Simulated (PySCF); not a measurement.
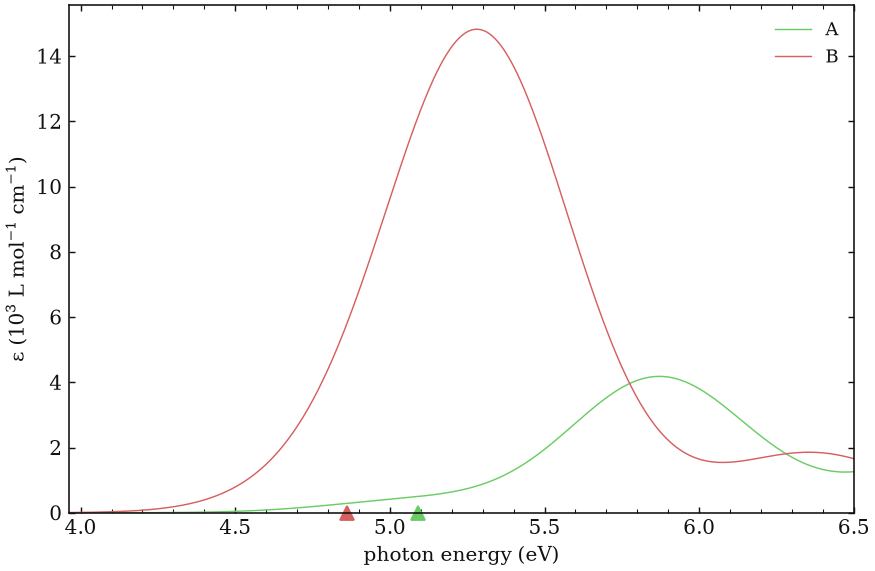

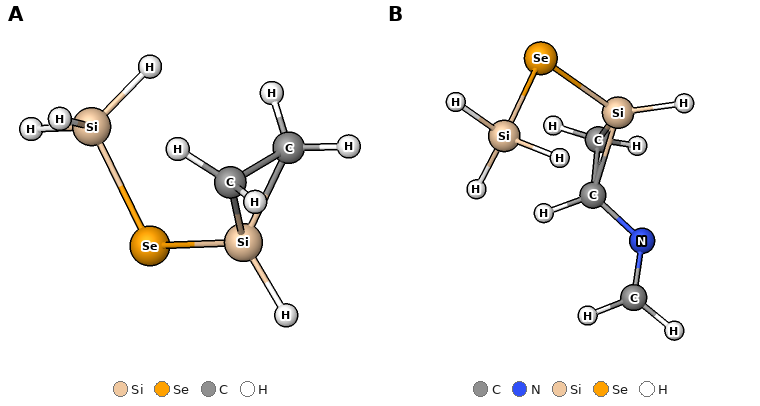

Related molecules: A is C₂H₈SeSi₂, SMILES [SiH3][Se][SiH]1CC1; B is C₃H₉NSeSi₂, SMILES C=N[C@@H]1C[Si@H]1[Se][SiH3]. Vertical TDDFT absorption, ωB97X-D/def2-SVPD in PySCF, at a GFN2-xTB geometry (no frequency check); Gaussians of 1/e half-width 0.40 eV, triangles mark S1, and the range ends where the computed states of one molecule run out.

How does the lowest singlet move?

A: 5.09 eV (f = 0.009, mainly HOMO → LUMO (56 %)); B: 4.86 eV (f = 0.026, mixed, the largest part being HOMO−2 → LUMO (24 %)). From A to B it shifts 0.23 eV to the red; the leading orbital pair differs.

And the brightest state of each within the range drawn?

A: S3 at 5.86 eV, f = 0.09; B: S3 at 5.28 eV, f = 0.30.

Limits of at least one run: core orbitals are frozen in the response; one conformer of a flexible molecule; spin-orbit coupling is left out, and with Se it can shift these levels and split any degenerate set; the tight-binding geometry is rougher than a DFT one and adds to the error.

Timing: of two timed runs behind this (TDDFT wB97X-D/def2-SVPD; inputs of 13 to 16 atoms), the shorter needed 60 s of wall time and the longer 2 min, on one thread of Arm Neoverse N1. The hosts were shared with other jobs.
